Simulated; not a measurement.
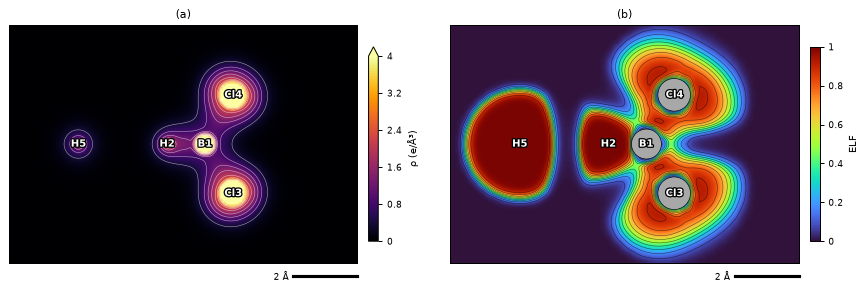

The picture shows: BCl2H···H (doublet). (a) total electron density; (b) ELF on the molecular plane. Grey discs cover the atomic cores in the ELF map.

All numbers below come from UKS BLYP/6-31G* in the program.

Input

```
crystal:
  periodic: [false, false, false]
  atoms:
    - { symbol: B, position_ang: [0.0, -2.0e-06, -0.109521] }
    - { symbol: H, position_ang: [0.0, 0.0, 1.085431] }
    - { symbol: Cl, position_ang: [1.536384, 1.0e-06, -0.972469] }
    - { symbol: Cl, position_ang: [-1.536384, 1.0e-06, -0.972469] }
    - { symbol: H, position_ang: [0.0, 0.0, 2.949027] }
magnetization:
  spin_polarized: true
  initial_magnetization: 1
basis:
  gaussian: { orbitals: "6-31G*" }
hamiltonian:
  xc: blyp
relax:
  f_tol: 0.03
  max_steps: 50
output:
  orbitals: {}
```

Launched as:

```sh
dft run input.yaml --threads 1 --pin off --max-ram 2048MiB --backend cpu --events-out ev --progress --plain --runs-dir out
```

The fields are those of the run's last geometry, not of the input's.

> Interpret the plot.

The section cuts through B, H and Cl sites. B–Cl (1.76 Å): ρ is about 1.3 e/Å³ halfway; the ELF peaks at about 0.90 between the atoms; a shared but strongly polarised pair. B–H (1.19 Å): ρ is about 1.3 e/Å³ halfway; the ELF climbs to about 1 towards the hydrogen, as it does in any bond to H; an ordinary covalent bond to hydrogen. The ELF also peaks beside Cl3 and Cl4, away from the bonds: non-bonding electrons, paired or unpaired.

Cost: the BLYP/6-31G* relaxation behind this (5 atoms in its input) took 11 s (wall time) on one thread of Intel Xeon 6975P-C (Granite Rapids), with a peak memory of 0.13 GiB. The host was shared, so the time is rough. The program was a development build.
